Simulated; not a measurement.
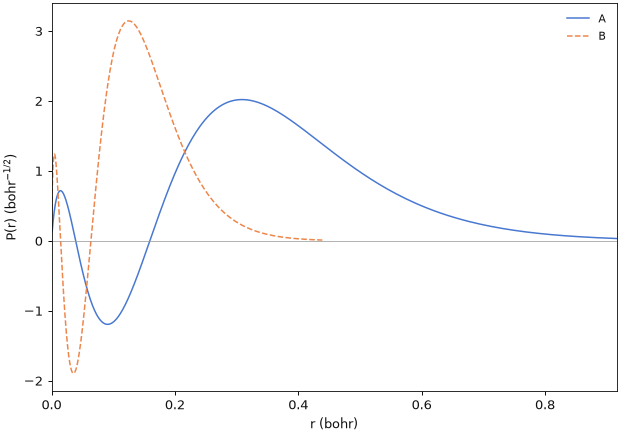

Two nuclei with the same 15 electrons, [Ne] 3s2 3p3 (high spin), were computed: Ag³²⁺; Am⁸⁰⁺. Level of theory: scalar-relativistic Kohn-Sham, r2SCAN, spin-polarised, spherical densities, finite nucleus. Computed with the in-house radial solver.

The plot shows P(r) = r R(r) of the 3s up orbital in both runs (large components where relativistic).

Question: Assign A and B.

Answer: A is Ag³²⁺ (⟨r⟩ = 0.327 bohr, eigenvalue −2075 eV); B is Am⁸⁰⁺ (⟨r⟩ = 0.132 bohr, eigenvalue −12.50 keV). The larger nuclear charge pulls the orbital in.

Run times: two timed runs behind this needed 0.14 s of wall time each, on one thread (processor not recorded).
